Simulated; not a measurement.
# Stack of 1T-ZnBr2 under Ga2Se2, shifted by two thirds of the diagonal in a perpendicular field, part 2 of 2

What dipole does a perpendicular field induce in the stack of 1T-ZnBr2 under Ga2Se2, shifted by two thirds of the diagonal, and does the gap follow? A positive field points along +c.

Plane-wave DFT, PBE-D3(BJ), built-in PAW.

So far. Step 2 (Relaxation): The lattice constant a goes from 3.568 to 3.761 Å.

### 3. Atoms held, field 0, start network

A sawtooth potential applies the field, turning back in the middle of the vacuum. With the dipole correction the typed value is the field outside the slab. The induced dipole is small, so the SCF threshold is tight.

The cell differs from the one that the last finished run ended in (c 52.046 → 29.002 Å).

Contents of input.yaml:

```yaml
crystal:
  lattice:
    - [3.7612177692, 0.0, 0.0]
    - [-1.8806088846, 3.2573101373, 0.0]
    - [0.0, 0.0, 29.00211936]
  atoms:
    - { symbol: Br, position: [0.6666666667, 0.3333333333, 0.3103221488] }
    - { symbol: Zn, position: [0.0, 0.0, 0.3615595937] }
    - { symbol: Br, position: [0.3333333333, 0.6666666667, 0.412609313] }
    - { symbol: Se, position: [0.0, 0.0, 0.5237792062] }
    - { symbol: Ga, position: [0.6666666667, 0.3333333333, 0.5645340025] }
    - { symbol: Ga, position: [0.6666666667, 0.3333333333, 0.648803506] }
    - { symbol: Se, position: [0.0, 0.0, 0.6896778512] }
kpoints:
  mp_grid: { grid: [18, 18, 1] }
  band_path:
    path: [[0, 0, 0], [0.5, 0, 0], [0.33333333, 0.33333333, 0], [0, 0, 0]]
    npoints: 16
hamiltonian:
  xc: pbe
  dispersion: d3bj
scf:
  occupations: { method: fermi_dirac, width: 0.02585 }
  convergence: { dr2_threshold: 1.0e-10 }
efield:
  axis: 3
  dipole_correction: true
  ramp_position: 0.97
  ramp_width: 0.06
  amplitude: 0
output:
  dos: { projected: true, e_range: [-6, 5] }
  write_potential: true
  write_density: true
  volumetric_format: npy
  elf: true
```

Command:

```bash
$ dft run input.yaml --threads 4 --pin off --max-ram 6144MiB --backend cpu --events-out ev --progress --plain --runs-dir out
```

Numbers of over 12 decimals in the logs are rounded to 6 here.

What it wrote:

```text
[...]
Crystal: 7 atoms, lattice volume = 355.318 Å³
Basis set: ecut = 420 eV, 7009 PW (Γ)
Bands: 51, of which v1, the nominal top of the filled ones, is band 42 counted from 1 (41 counted from 0)
Symmetry: 6 space group operations
[...]
k-points: 37 of 324 (time reversal used)
[...]
SCF iter   1: F=—  HF=-27396.096062 eV  |F-HF|=—  |Δ(HF+E_count)|=         —  Δρ=1.11e-3  dr2=2.77e-2  ethr=1.77e-3  p=0.033 e·Å  D=1.66e-2 V/Å  ΔV_dip=-0.48 eV  dr2_dipole=6.17e-3  V_vac-E_F(+/−)=4.79/5.27 eV  ⟨swp⟩=11.5  Hψ=9255  notcnv=0  defer=14
efield: sawtooth ramp at fractional position 0.9700 (set: `efield.ramp_position`, or a place that a band, a saddle search or an elastic batch's reference lends), width 0.0600; the density the first Hamiltonian is built on has a dipole p = 0.033 e·Å; the dipole correction subtracts the counter field D = 1.66e-2 V/Å, which shifts the + side's vacuum level by -0.48 eV against the − side's; the planar-averaged density in the ramp window peaks in size at 1.5e-5 e/Å³
[...]
SCF iter   2: F=—  HF=-27396.091279 eV  |F-HF|=—  |Δ(HF+E_count)|=   4.78e-3  Δρ=8.26e-4  dr2=6.85e-3  ethr=3.30e-5  p=-0.000 e·Å  D=-1.05e-4 V/Å  ΔV_dip=0.00 eV  dr2_dipole=2.32e-4  V_vac-E_F(+/−)=4.82/4.82 eV  ⟨swp⟩=3.1  Hψ=3628  notcnv=0  defer=123
[...]
SCF iter  12: F=-27396.089508 eV  HF=-27396.089508 eV  |F-HF|=2.55e-11  |Δ(HF+E_count)|=  2.80e-10  Δρ=9.05e-8  dr2=4.70e-11  ethr=1.00e-12  p=-0.005 e·Å  D=-2.67e-3 V/Å  ΔV_dip=0.08 eV  dr2_dipole=2.56e-12  V_vac-E_F(+/−)=4.76/4.68 eV  ⟨swp⟩=13.5  Hψ=6886  notcnv=0
SCF 1 converged in 12 iterations: F = -27396.089508 eV  dr2 = 4.70e-11
[...]
NSCF: frozen V_eff on 49 k-points
efield: sawtooth ramp at fractional position 0.9700 (kept from the solve that this one continues, or follows in the run), width 0.0600; the density the first Hamiltonian is built on has a dipole p = -0.005 e·Å; the dipole correction subtracts the counter field D = -2.67e-3 V/Å, which shifts the + side's vacuum level by +0.08 eV against the − side's; the planar-averaged density in the ramp window peaks in size at 1.4e-5 e/Å³
WARN: The output density's exchange-correlation potential varies sharply where the density is thin. Do not read a vacuum level from v_tot or v_xc, or from such a field of the output density. On a cell that repeats whose density bears no net charge and no dipole along the vacuum's axis use v_es (v_loc + v_h of the components); under efield.dipole_correction with no amplitude use v_es + v_field, which holds any externa [...]
SCF converged after 12 iterations
Free energy (F): -27396.089508 eV
[...]
Internal energy: -27396.089508 eV  (E = F + TS)
E sigma→0 (E₀):  -27396.089508 eV
Fermi energy:    0.946934 eV
Dipole field:    D = -0.002671 V/Å  (p = -0.005246 e·Å, saw-weighted, corrected)
Work function:   Φ+ = 4.7615 eV   Φ− = 4.6840 eV
Levels:          The Fermi level and band energies are counted from a zero that moves with the ramp; work functions are not
[...]
--- Band table (eV; the first three rows and the last of 37) ---
  k-point 0: bands = [... 38 lower, -0.6382, -0.5091, -0.5091, -0.1633, 1.8752, 2.4951, 2.9457, 4.1586, ... 5 higher]
  k-point 1: bands = [... 38 lower, -0.7760, -0.6928, -0.5572, -0.1118, 2.1055, 2.6181, 3.1705, 4.3125, ... 5 higher]
  k-point 2: bands = [... 38 lower, -1.2983, -0.8416, -0.6893, -0.0711, 2.5423, 2.8903, 3.5294, 4.3450, ... 5 higher]
  k-point 36: bands = [... 38 lower, -2.0102, -2.0052, -1.6510, -1.5235, 2.4735, 2.9068, 3.2187, 4.5742, ... 5 higher]
```

The job ended after 70 s (4 threads of Intel Xeon at 2.50GHz (Skylake/Cascade Lake), shared host; peak memory 1.2 GiB; 4.4 min of CPU time).

Numbers from this step:

- gap on the k-mesh: 1.944 eV
- dipole along the normal: -0.005246 e·Å
- gap along the path: 1.941 eV
- smallest direct gap along the path: 2.038 eV
- step between the vacuum levels: 0.07745 eV
- ionisation energy, upper face: 5.774 eV
- electron affinity, upper face: 3.833 eV
- ionisation energy, lower face: 5.697 eV
- gap, the smaller of path and mesh: 1.941 eV

Running mean over a fixed 2.8 Å (it still follows the layers) of the planar mean; the ramp of the sawtooth is left out. Electron's electrostatic potential energy less the Fermi level against z:

| z (Å) | electron's electrostatic potential energy less the Fermi level (eV) |
| --- | --- |
| 4 | 4.68 |
| 6 | 4.65 |
| 8 | -0.678 |
| 10 | -6.41 |
| 12 | -4.20 |
| 14 | 0.828 |
| 16 | -3.99 |
| 18 | -2.25 |
| 20 | -2.94 |
| 22 | 3.91 |
| 24 | 4.76 |

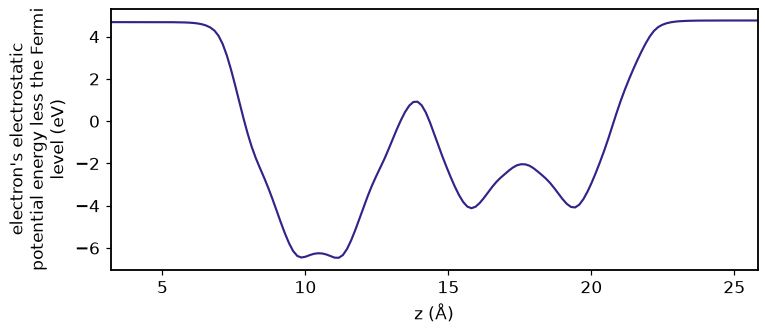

Electron's electrostatic potential energy less the Fermi level, plotted against z.

The density of states has structure finer than the step of the table below, so its rows give means over 0.5 eV, whole bins alone (the curve runs from -6 to 2.9 eV). Peaks (eV: height): -5.92: 4.75, -4.37: 8.29, -3.96: 9.86, -3.05: 11.7, -2.80: 16.5, -2.55: 32.2, 1.94: 8.73.

Density of states against energy, zero at the Fermi level of the run, which the smearing sets inside the gap; means over each step:

| energy (eV) | density of states (states/eV a cell) |
| --- | --- |
| -5.5 | 1.89 |
| -5.0 | 2.23 |
| -4.5 | 4.23 |
| -4.0 | 5.63 |
| -3.5 | 4.71 |
| -3.0 | 9.09 |
| -2.5 | 8.51 |
| -2.0 | 2.64 |
| -1.5 | 1.43 |
| -1.0 | 0.822 |
| -0.5 | 0 |
| 0.0 | 0 |
| 0.5 | 0 |
| 1.0 | 0.371 |
| 1.5 | 3.59 |
| 2.0 | 5.86 |
| 2.5 | 1.96 |

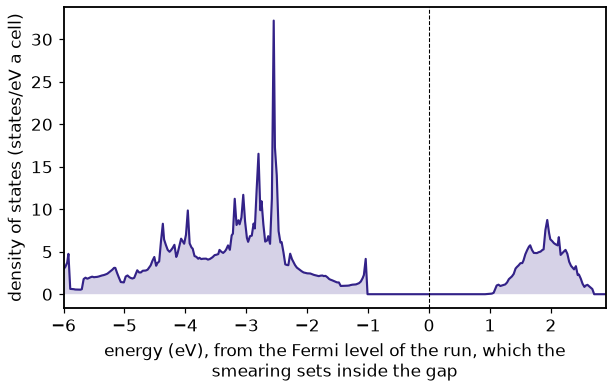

Density of states, plotted against energy.

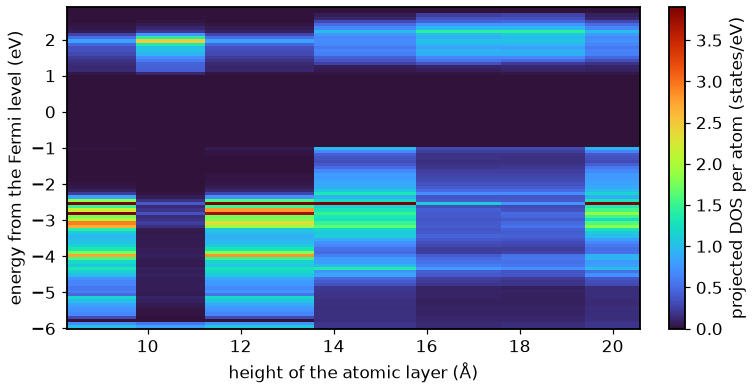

Projected DOS per atom over height of the atomic layer and energy from the Fermi level. Layers: Br Zn Br Se Ga Ga Se from below.

The electronic bands at the labelled points (eV, zero at the Fermi level of the run, which the smearing sets inside the gap):

| point | band 39 | band 40 | band 41 | band 42 | band 43 | band 44 | band 45 | band 46 |
| --- | --- | --- | --- | --- | --- | --- | --- | --- |
| Γ | -1.59 | -1.46 | -1.46 | -1.11 | 0.93 | 1.55 | 2.00 | 3.21 |
| M | -2.69 | -2.69 | -2.53 | -2.29 | 1.06 | 1.26 | 1.39 | 3.35 |
| K | -2.96 | -2.95 | -2.60 | -2.47 | 1.53 | 1.96 | 2.27 | 3.63 |
| Γ | -1.59 | -1.46 | -1.46 | -1.11 | 0.93 | 1.55 | 2.00 | 3.21 |

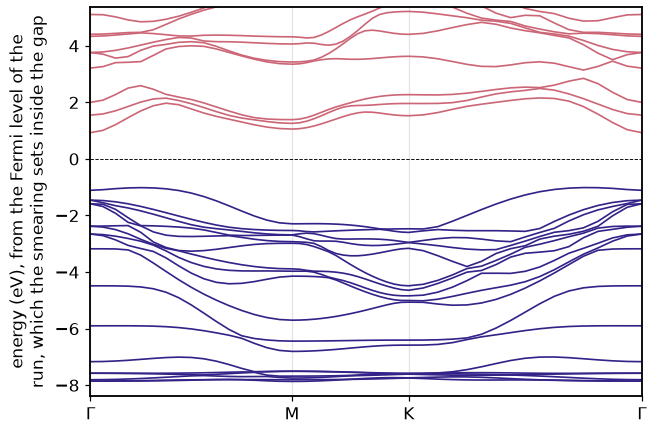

Electronic bands along the path; lines of filled and empty bands in two colours.

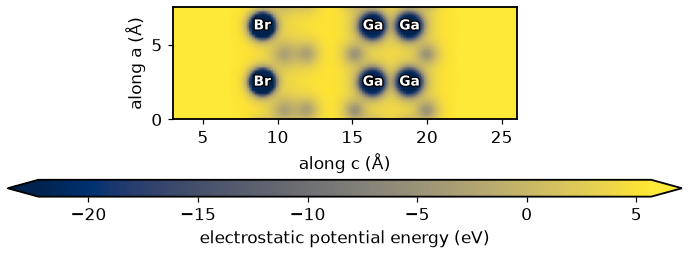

Electrostatic potential energy in the ca plane at fractional y = 0.333, with atoms of Br and Ga within 0.2 Å of it. With pseudopotentials it is smooth inside the atoms' cores, unlike the true potential. The far vacuum is left out of the map.

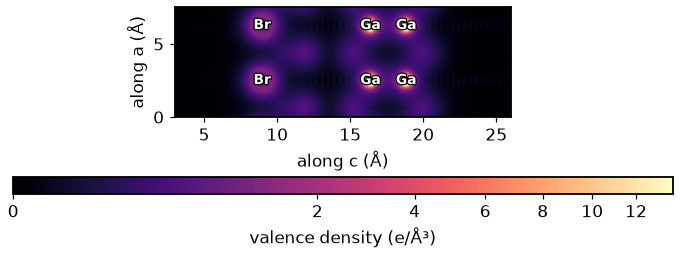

Valence density in the ca plane at fractional y = 0.333, with atoms of Br and Ga within 0.2 Å of it. It is the smooth field of the valence electrons, not physical close to the nuclei. The colour scale is stretched toward low values. The far vacuum is left out of the map.

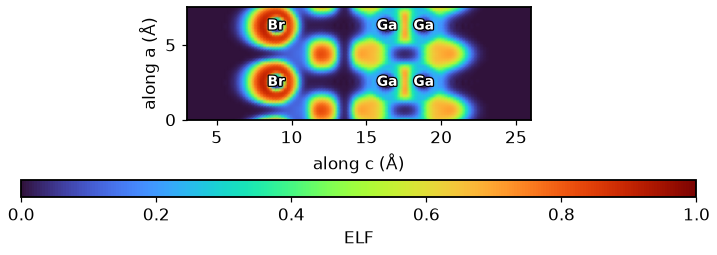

ELF in the ca plane at fractional y = 0.333, with atoms of Br and Ga within 0.2 Å of it. It is the smooth field of the valence electrons, not physical close to the nuclei. The far vacuum is left out of the map.

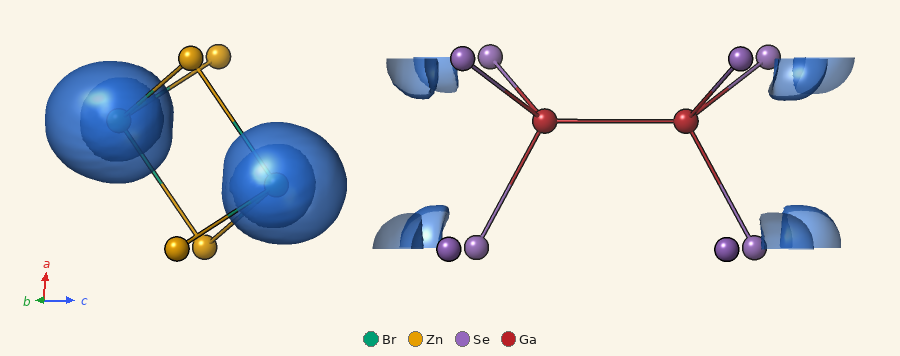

Surface of ELF = 0.83. Bonds to atoms that aren't drawn are left out.

The gap is 1.94 eV, with the valence edge 5.77 eV and the conduction edge 3.83 eV under the upper vacuum level.

### 4. Single point, field 0.1 V/Å

Edit input.yaml of step 3 so:

```diff
@@ -27,7 +27,6 @@
   dipole_correction: true
-  ramp_position: 0.97
-  ramp_width: 0.06
-  amplitude: 0
+  ramp_position: 0.9621
+  ramp_width: 0.0759
+  amplitude: 0.1
 output:
-  dos: { projected: true, e_range: [-6, 5] }
   write_potential: true
@@ -35,2 +34 @@
   volumetric_format: npy
-  elf: true
```

What it wrote:

```text
[...]
Crystal: 7 atoms, lattice volume = 355.318 Å³
Basis set: ecut = 420 eV, 7009 PW (Γ)
Bands: 51, of which v1, the nominal top of the filled ones, is band 42 counted from 1 (41 counted from 0)
Symmetry: 6 space group operations
[...]
k-points: 37 of 324 (time reversal used)
[...]
k-point 0: bands = [... 38 lower, -0.5734, -0.4306, -0.4306, -0.0965, 1.9037, 2.4656, 3.0147, 4.0837, ... 5 higher]
  k-point 1: bands = [... 38 lower, -0.7006, -0.6277, -0.4791, -0.0445, 2.1208, 2.6006, 3.2408, 4.2367, ... 5 higher]
  k-point 2: bands = [... 38 lower, -1.2356, -0.7759, -0.6121, -0.0030, 2.5230, 2.9076, 3.6004, 4.4171, ... 5 higher]
  k-point 36: bands = [... 38 lower, -2.0878, -2.0679, -1.5845, -1.4504, 2.5449, 2.8352, 3.2891, 4.6440, ... 5 higher]
[key lines of the parts left out:]
SCF converged after 15 iterations
Free energy (F): -27396.092832 eV
Fermi energy:    0.990487 eV
Dipole field:    D = 0.036531 V/Å  (p = 0.071732 e·Å, saw-weighted, corrected)
```

Elapsed: 82 s, on 4 threads; peak memory 1.2 GiB.

The dipole is 0.0717 e·Å, 0.0770 e·Å from its value without field, and the gap 1.901 eV.

### 5. Atoms held, field -0.1 V/Å

Edit input.yaml of step 4 so:

```diff
@@ -29,3 +29,3 @@
   ramp_width: 0.0759
-  amplitude: 0.1
+  amplitude: -0.1
 output:
```

What it wrote:

```text
[...]
Crystal: 7 atoms, lattice volume = 355.318 Å³
Basis set: ecut = 420 eV, 7009 PW (Γ)
Bands: 51, of which v1, the nominal top of the filled ones, is band 42 counted from 1 (41 counted from 0)
Symmetry: 6 space group operations
[...]
k-points: 37 of 324 (time reversal used)
[...]
k-point 0: bands = [... 38 lower, -0.7081, -0.5844, -0.5844, -0.2310, 1.8322, 2.5342, 2.8786, 4.2321, ... 5 higher]
  k-point 1: bands = [... 38 lower, -0.8471, -0.7628, -0.6322, -0.1800, 2.0701, 2.6516, 3.1007, 4.3851, ... 5 higher]
  k-point 2: bands = [... 38 lower, -1.3340, -0.9118, -0.7637, -0.1397, 2.5294, 2.9014, 3.4583, 4.2681, ... 5 higher]
  k-point 36: bands = [... 38 lower, -1.9424, -1.9398, -1.7114, -1.5960, 2.4009, 2.9775, 3.1470, 4.5035, ... 5 higher]
[key lines of the parts left out:]
SCF converged after 15 iterations
Free energy (F): -27396.093879 eV
Fermi energy:    0.891317 eV
Dipole field:    D = -0.041853 V/Å  (p = -0.082184 e·Å, saw-weighted, corrected)
```

It took 75 s on 4 threads; peak memory 1.2 GiB; 4.7 min of CPU time.

The dipole is -0.0822 e·Å, -0.0769 e·Å from its value without field, and the gap 1.967 eV.

### 6. Response, atoms held

This step: plane-wave DFT, PBE-D3(BJ), built-in PAW; response to a field along the normal, atoms held.

The dipoles give the slope, and the difference of two potentials shows where the field is screened.

Numbers from this step:

- equivalent conductor thickness p/(ε₀AE): 11.37 Å
- distance between the outer atoms: 11.00 Å

Dipole of the cell against applied field:

| applied field (V/Å) | dipole of the cell (e·Å) |
| --- | --- |
| -0.1000 | -0.0822 |
| 0.0000 | -0.00525 |
| 0.1000 | 0.0717 |

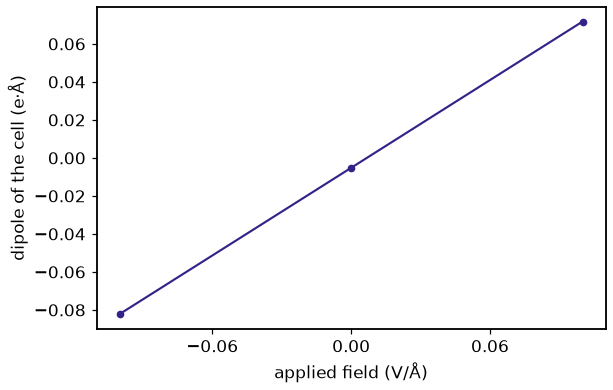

Dipole of the cell against applied field.

Local field over the applied field, running mean. From the potentials at -0.1 and 0.1 V/Å; running mean over 2.8 Å. Table of local field over applied field by z:

| z (Å) | local field over applied field |
| --- | --- |
| 6 | 0.969 |
| 8 | 0.510 |
| 10 | 0.148 |
| 12 | 0.228 |
| 14 | 0.350 |
| 16 | 0.0795 |
| 18 | 0.0963 |
| 20 | 0.168 |
| 22 | 0.774 |
| 24 | 0.994 |

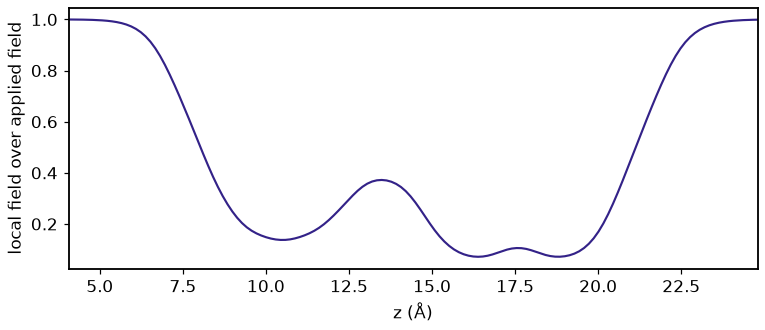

Local field over applied field, plotted against z.

The induced electron density oscillates, so the rows of the table below give means over windows of 2.97 Å about each position, cut where the curve ends. Its maxima inside the range that stand out by 2 % of the span (Å: e/Å³ per V/Å): 8.0: 0.00358, 11.0: 0.00142, 14.2: 0.00280, 17.1: 6.4e-4, 18.7: 0.00134. Its minima: 9.9: -0.00144, 12.8: -0.00273, 16.4: -0.00127, 18.0: -6.8e-4, 21.0: -0.00354.

Electrons, planar mean, per unit field. Table of induced electron density by z; means over each step:

| z (Å) | induced electron density (e/Å³ per V/Å) |
| --- | --- |
| 5.55 | 1.6e-4 |
| 8.52 | 0.00138 |
| 11.49 | -5.1e-4 |
| 14.46 | 8.1e-4 |
| 17.43 | -7.8e-5 |
| 20.40 | -0.00150 |
| 23.37 | -2.7e-4 |

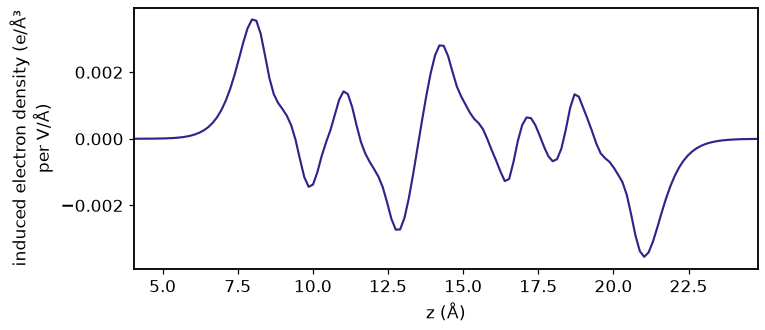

Induced electron density, plotted against z.

The smaller of the gaps on the path and on the k-mesh, counted as 0 under 0.03 eV. Table of gap by applied field:

| applied field (V/Å) | gap (eV) |
| --- | --- |
| -0.1000 | 1.97 |
| 0.0000 | 1.94 |
| 0.1000 | 1.90 |

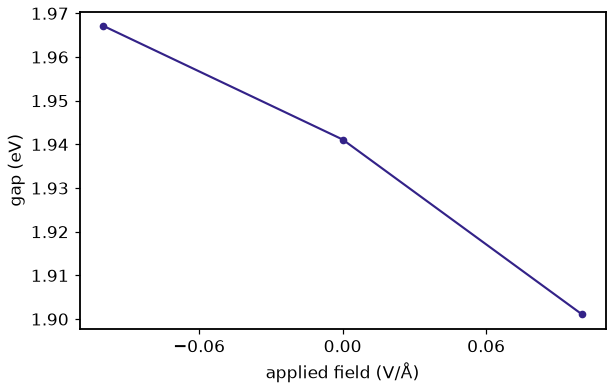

Gap, plotted against applied field.

By hand: between -0.1 and 0.1 V/Å the dipole changes by 0.1539 e·Å, a slope of 0.7696 e·Å²/V. A perfect conductor of thickness t has p = ε₀AEt, so t = 180.95 × 0.7696 / 12.251 = 11.37 Å (e/ε₀ = 180.95 V·Å, A in Å²).

The induced dipole is that of a conductor 11.37 Å thick.

### 7. What came out

| Property | Result |
| --- | --- |
| gap without field | 1.94 eV |
| ionisation energy, upper face | 5.77 eV |
| electron affinity, upper face | 3.83 eV |
| step between the vacuum levels | 0.0775 eV |
| equivalent conductor thickness, atoms held | 11.4 Å |

What this shows: The induced dipole equals that of a perfect conductor 11.37 Å thick, while the outer atoms lie 11.00 Å apart; an out-of-plane ε follows only once a thickness t is chosen, by 1 − 1/ε = 11.37 Å / t. The two faces differ: the vacuum level above lies 0.08 eV higher than the one below. The gap goes from 1.94 eV to 1.97 eV at -0.1 V/Å. Semilocal functionals give gaps that are too small, and excitons are not included. Spin-orbit coupling is left out.

[Logs are printed without paths, hosts, clocks, repeated set-up lines and the standing remarks that a program may print on its own settings, such as how far it seeks lower states.]

[Hosts, paths, dates, database ids (printed as entryN), source tags and the programs' standing remarks are cut or masked in the printed files.]

[Maps of the electrostatic potential energy from the program leave out the sawtooth potential of an applied field or a dipole correction, so their vacuum need not be flat; planar profiles and work functions include it.]
